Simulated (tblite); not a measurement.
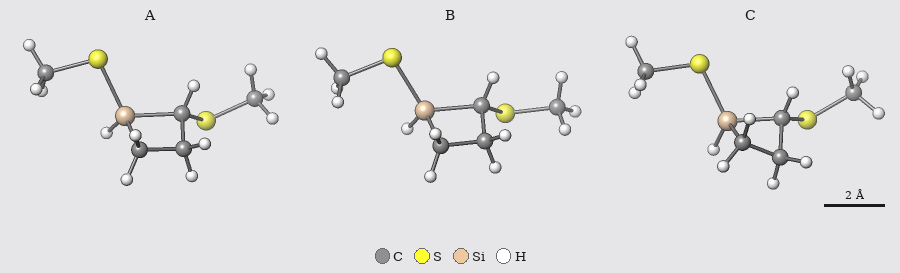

3 geometries from one relaxation of C$_{5}$H$_{12}$S$_{2}$Si, in shuffled order. The picture is a ball-and-stick view, seen from a free direction.

Level of theory: tblite 0.8.0, GFN2-xTB geometry optimisation, gas phase. 

> Order the frames from highest to lowest energy.

C, A, B. They are steps 0, 51, 145, at +24.8 kcal/mol, +1.05 kcal/mol relative to the last. The largest move after the best rigid fit is that of an H atom, 1.24 Å. Largest moves by element: H 1.24 Å, C 0.57 Å, S 0.57 Å, Si 0.36 Å. Some distances before and after: C–Si 1.847 → 1.916 Å, C–C 1.493 → 1.537 Å, C–H 1.119 → 1.085 Å, C–C 1.513 → 1.541 Å. Among the angles between lasting bonds that change: C–C–C 87.7° → 100.3°, Si–S–C 108.0° → 98.4°, S–Si–H 117.0° → 109.1°. Groups turn about C–S by about 35°, C–S by about 30°, C–C by about 30°. The energy falls by 24.8 kcal/mol in 145 geometry steps. Cost: 2.6 s on 1 thread of Arm Neoverse N1, on a shared host.
